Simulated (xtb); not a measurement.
Frequency calculation, with input and output: C2H8BFSi (part 1 of 2)

System: C2H8BFSi.
Method: GFN2-xTB (xtb 6.7.1 later snapshot).

The geometry was optimised with GFN2-xTB.

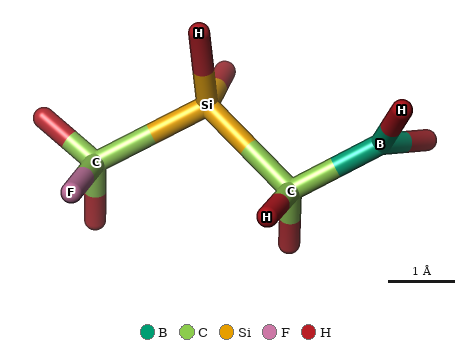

**Figure 1.** The input geometry (stick view, seen at a tilt). Bond lengths as drawn: B–C 1.55 Å, B–H 1.17 Å, C–F 1.38 Å, C–H 1.09 Å, C–Si 1.91 to 1.92 Å and H–Si 1.47 Å.

**Summary**

| quantity | value |
| --- | --- |
| outcome | converged |
| electrons treated | 30 |
| total energy | −16.028825 hartree |
| dispersion energy | −0.007001 hartree |
| basis functions | 34 |
| HOMO | −10.95 eV |
| LUMO | −6.71 eV |
| zero-point energy | 0.092123 hartree |
| dipole moment | 1.86 D |
| wavenumbers, lowest and highest | 53 and 2983 cm⁻¹ |
| hardware | 1 thread of Arm Neoverse N1, 98 GiB of memory available, shared host |
| wall time | 0.5 s |
| peak memory | 0.072 GiB |

**Input file (struc.xyz)**
```
13

B     -0.59483     1.55382     1.63600
C     -0.73367     0.85312     0.26380
Si     0.59008    -0.52306     0.19207
C      0.43633    -1.38244    -1.52247
F      0.69995    -0.47767    -2.53327
H      0.13055     2.46192     1.76785
H     -1.18211     1.14994     2.56413
H     -0.54714     1.50647    -0.58887
H     -1.69985     0.37064     0.11216
H      1.95359     0.00354     0.29855
H      0.36983    -1.57760     1.19043
H     -0.56121    -1.78116    -1.72390
H      1.15888    -2.19232    -1.64158
```

**File detailed.inp**
```
$chrg 0
$spin 0
$end
```

Launched with:
```bash
xtb --hess -I detailed.inp --gfn2 -- struc.xyz | tee run.log
```

**Log**
```
* xtb version 6.7.1
   ID    Z sym.   atoms
    1    5 B      1
    2    6 C      2, 4
    3   14 Si     3
    4    9 F      5
    5    1 H      6-13

           -------------------------------------------------
          |                Calculation Setup                |
           -------------------------------------------------

          program call               : xtb --hess -I detailed.inp --gfn2 -- struc.xyz
          coordinate file            : struc.xyz
          omp threads                :                     1

           -------------------------------------------------
          |                 G F N 2 - x T B                 |
           -------------------------------------------------

      * Hamiltonian:
        H0-scaling (s, p, d)           1.850000    2.230000    2.230000
        zeta-weighting                 0.500000
      * Dispersion:
        s8                             2.700000
        a1                             0.520000
        a2                             5.000000
        s9                             5.000000
      * Repulsion:
        kExp                           1.500000    1.000000
        rExp                           1.000000
      * Coulomb:
        alpha                          2.000000
        third order                    shell-resolved
        anisotropic                    true
        a3                             3.000000
        a5                             4.000000
        cn-shift                       1.200000
        cn-exp                         4.000000
        max-rad                        5.000000

          ...................................................
          :                      SETUP                      :
          :.................................................:
          :  # basis functions                  34          :
          :  # atomic orbitals                  33          :
          :  # shells                           19          :
          :  # electrons                        30          :
          :  max. iterations                   250          :
          :  Hamiltonian                  GFN2-xTB          :
          :  restarted?                      false          :
          :  GBSA solvation                  false          :
          :  PC potential                    false          :
          :  electronic temp.          300.0000000     K    :
          :  accuracy                    1.0000000          :
          :  -> integral cutoff          0.2500000E+02      :
          :  -> integral neglect         0.1000000E-07      :
          :  -> SCF convergence          0.1000000E-05 Eh   :
          :  -> wf. convergence          0.1000000E-03 e    :
          :  Broyden damping             0.4000000          :
          :  net charge                          0          :
          :  unpaired electrons                  0          :
          ...................................................

 iter      E             dE          RMSdq      gap      omega  full diag
   1    -15.9642528 -0.159643E+02  0.790E+00    5.36       0.0  T
   2    -16.1560462 -0.191793E+00  0.509E+00    3.01       1.0  T
   3    -16.1598312 -0.378502E-02  0.282E+00    4.71       1.0  T
   4    -16.1741494 -0.143182E-01  0.127E+00    4.00       1.0  T
   5    -16.1793019 -0.515248E-02  0.641E-01    4.45       1.0  T
   6    -16.1800063 -0.704394E-03  0.337E-01    4.26       1.0  T
   7    -16.1801474 -0.141136E-03  0.118E-01    4.22       1.0  T
   8    -16.1801499 -0.247082E-05  0.657E-02    4.22       1.0  T
   9    -16.1801614 -0.115110E-04  0.162E-02    4.23       1.7  T
  10    -16.1801614 -0.233205E-07  0.105E-02    4.23       2.6  T
  11    -16.1801616 -0.193519E-06  0.258E-03    4.23      10.7  T
  12    -16.1801616 -0.176337E-07  0.164E-03    4.23      16.9  T
  13    -16.1801617 -0.385292E-07  0.448E-04    4.23      62.0  T
  14    -16.1801617 -0.130333E-08  0.128E-04    4.23     216.3  T

   *** convergence criteria satisfied after 14 iterations ***

         #    Occupation            Energy/Eh            Energy/eV
      -------------------------------------------------------------
         1        2.0000           -0.7964351             -21.6721
       ...           ...                  ...                  ...
         9        2.0000           -0.4785593             -13.0223
        10        2.0000           -0.4477173             -12.1830
        11        2.0000           -0.4428322             -12.0501
        12        2.0000           -0.4327442             -11.7756
        13        2.0000           -0.4198724             -11.4253
        14        2.0000           -0.4189362             -11.3998
        15        2.0000           -0.4022543             -10.9459 (HOMO)
        16                         -0.2467452              -6.7143 (LUMO)
        17                         -0.1809036              -4.9226
        18                         -0.1792562              -4.8778
        19                         -0.1743264              -4.7437
        20                         -0.0893513              -2.4314
       ...                                ...                  ...
        33                          0.6991265              19.0242
      -------------------------------------------------------------
                  HL-Gap            0.1555091 Eh            4.2316 eV
             Fermi-level           -0.3244997 Eh           -8.8301 eV

 SCC (total)                   0 d,  0 h,  0 min,  0.010 sec
 SCC setup                      ...        0 min,  0.000 sec (  1.296%)
 Dispersion                     ...        0 min,  0.000 sec (  0.669%)
 classical contributions        ...        0 min,  0.000 sec (  0.140%)
 integral evaluation            ...        0 min,  0.001 sec ( 11.653%)
 iterations                     ...        0 min,  0.006 sec ( 60.079%)
 molecular gradient             ...        0 min,  0.003 sec ( 25.061%)
 printout                       ...        0 min,  0.000 sec (  0.959%)

         :::::::::::::::::::::::::::::::::::::::::::::::::::::
         ::                     SUMMARY                     ::
         :::::::::::::::::::::::::::::::::::::::::::::::::::::
         :: total energy             -16.028824814587 Eh    ::
         :: gradient norm              0.000037943346 Eh/a0 ::
         :: HOMO-LUMO gap              4.231616991116 eV    ::
         ::.................................................::
         :: SCC energy               -16.180153451943 Eh    ::
         :: -> isotropic ES            0.048142810845 Eh    ::
         :: -> anisotropic ES          0.004138061052 Eh    ::
         :: -> anisotropic XC         -0.002781443002 Eh    ::
         :: -> dispersion             -0.007000920367 Eh    ::
         :: repulsion energy           0.151328637356 Eh    ::
         :: add. restraining           0.000000000000 Eh    ::
         :: total charge              -0.000000000000 e     ::
         :::::::::::::::::::::::::::::::::::::::::::::::::::::

           -------------------------------------------------
          |                Numerical Hessian                |
           -------------------------------------------------
step length          :   0.00500
SCC accuracy         :   0.30000
Hessian scale factor :   1.00000
frozen atoms in %    :   0.00000    0
RMS gradient         :   0.00004
estimated CPU  time      0.01 min

writing file <hessian>, containing the non-mass-weighted Hessian matrix in atomic units (Eₕ/Bohr²).

 projected vibrational frequencies (cm⁻¹)
eigval :       -0.00    -0.00    -0.00    -0.00     0.00     0.00
eigval :       53.06    57.82   137.84   183.07   229.85   275.49
eigval :      458.76   581.95   645.57   679.47   684.03   721.50
eigval :      762.22   782.96   837.29   878.36  1020.56  1027.88
eigval :     1071.41  1082.76  1204.94  1218.38  1276.50  1450.02
eigval :     1452.12  2227.65  2256.13  2635.10  2666.33  2952.42
eigval :     2967.33  2975.83  2982.54
           -------------------------------------------------
          |                Property Printout                |
           -------------------------------------------------

    * Orbital Energies and Occupations

         #    Occupation            Energy/Eh            Energy/eV
      -------------------------------------------------------------
         1        2.0000           -0.7964353             -21.6721
       ...           ...                  ...                  ...
         3        2.0000           -0.5925200             -16.1233
         4        2.0000           -0.5591091             -15.2141
         5        2.0000           -0.5278967             -14.3648
         6        2.0000           -0.5267609             -14.3339
         7        2.0000           -0.4976818             -13.5426
         8        2.0000           -0.4925812             -13.4038
         9        2.0000           -0.4785597             -13.0223
        10        2.0000           -0.4477175             -12.1830
        11        2.0000           -0.4428324             -12.0501
        12        2.0000           -0.4327448             -11.7756
        13        2.0000           -0.4198728             -11.4253
        14        2.0000           -0.4189368             -11.3998
        15        2.0000           -0.4022547             -10.9459 (HOMO)
        16                         -0.2467467              -6.7143 (LUMO)
        17                         -0.1809039              -4.9226
        18                         -0.1792564              -4.8778
        19                         -0.1743266              -4.7437
        20                         -0.0893514              -2.4314
        21                         -0.0662990              -1.8041
        22                          0.0886215               2.4115
        23                          0.1336869               3.6378
        24                          0.1794005               4.8817
        25                          0.1825733               4.9681
        26                          0.2043350               5.5602
       ...                                ...                  ...
        33                          0.6991263              19.0242
      -------------------------------------------------------------
                  HL-Gap            0.1555079 Eh            4.2316 eV
             Fermi-level           -0.3245007 Eh           -8.8301 eV

     #   Z          covCN         q      C6AA      α(0)
     1   5          2.826     0.227    17.879     7.063
     2   6          3.624    -0.228    25.574     7.288
     3  14          3.631     0.481    98.181    19.008
     4   6          3.502    -0.004    22.258     6.997
     5   9          0.790    -0.272    12.010     4.094
     6   1          0.939    -0.104     5.705     3.734
     7   1          0.939    -0.106     5.781     3.759
     8   1          0.925     0.051     2.308     2.376
     9   1          0.925     0.042     2.425     2.435
    10   1          0.918    -0.066     4.505     3.320
    11   1          0.917    -0.084     5.021     3.504
    12   1          0.924     0.037     2.487     2.466
    13   1          0.924     0.027     2.633     2.537

 Mol. C6AA /au·bohr⁶  :       1799.575994
 Mol. C8AA /au·bohr⁸  :      52315.815521
 Mol. α(0) /au        :         68.581839

Wiberg/Mayer (AO) data.
largest (>0.10) Wiberg bond orders for each atom
```
